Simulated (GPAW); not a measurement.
# Charge redistribution in HfIr₃

HfIr₃ (space group Pm3̄m, No. 221), a = 3.965 Å. Plotted is the density by PBE in GPAW (a 450 eV cutoff and 6 × 6 × 6 k-points) minus the superposed densities of free spherical atoms, in a plane that holds the shortest Ir–Ir distance. The geometry is the one relaxed with PBE. Green marks more electrons than in the free atoms, pink fewer; grey discs hide the 0.65 Å about each nucleus in or near the plane.

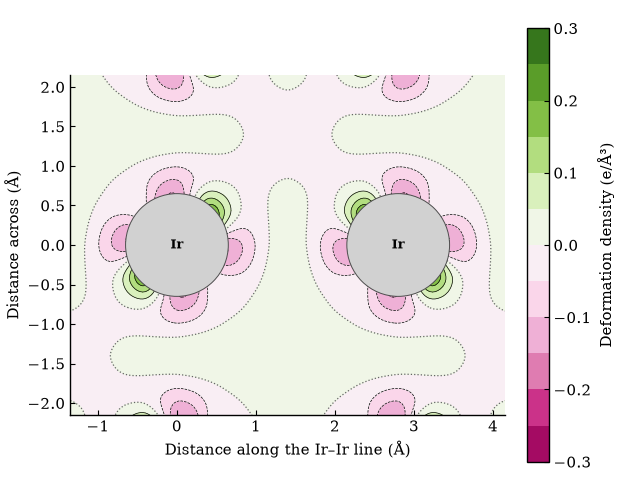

The two atoms are 2.80 Å apart, and the deformation density between them is highest about halfway, at 0.035 e/Å³. There is no strong ridge between the nuclei, as is usual for metals, whose bonding electrons are spread over the whole crystal. Summed over the region nearest to each atom, the charges are Ir −0.08 e and Hf +0.24 e (positive: electrons lost). In the whole cell, more than half an ångström from the nuclei, the deformation density runs from −0.208 to 0.285 e/Å³. The run says nothing on whether this crystal structure is the stable one.

Values given without a source come from calculations.

Measured cost: 17 s on 4 MPI ranks of Arm Neoverse N1, shared host (GPAW, SCF and density, PBE, HfIr3, 4 atoms, k-mesh 6×6×6, cutoff 450 eV).
